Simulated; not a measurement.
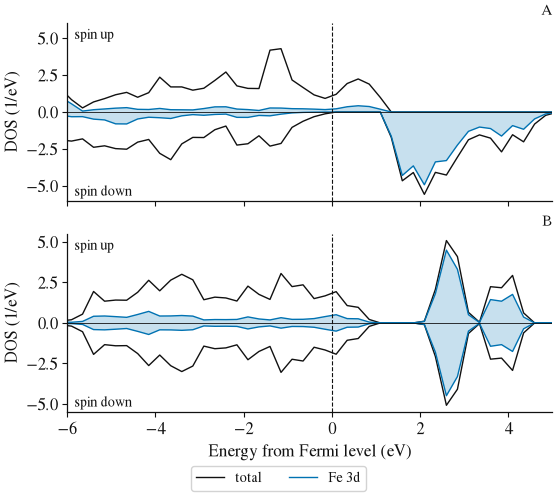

Spin-resolved densities of states of FeO$_{2}$, space group P4_2/mnm, 6 atoms in the cell, in two magnetic states on the same cell (spin down negative; each from its own Fermi level). Level of theory: DFT with r2SCAN, PAW plane waves, Ueff = 3.06 eV on Fe d, spin-polarised, 5×5×8 k mesh, Fermi-Dirac smearing of 0.1 eV.

> Which panel is which state: antiferromagnetic and ferromagnetic?

A is ferromagnetic (net moment 8.0 μB, local moments 8.4 μB in all, metal); B is antiferromagnetic (net moment 0.0 μB, local moments 8.2 μB in all, metal). Unequal spin channels mark a net moment; equal ones mean that moments cancel or are absent.

> Which of these states is lowest in energy?

The ferromagnetic one; the antiferromagnetic state lies 42 meV an atom higher. Other orders weren't compared here.

The structure was built from a prototype or by substitution, so it need not be a known phase.

Time and hardware: of two timed runs behind this (inputs of 6 atoms), the shorter needed 1.8 min of wall time and the longer 1.9 min, on one thread (processor not recorded). The program was a development build.
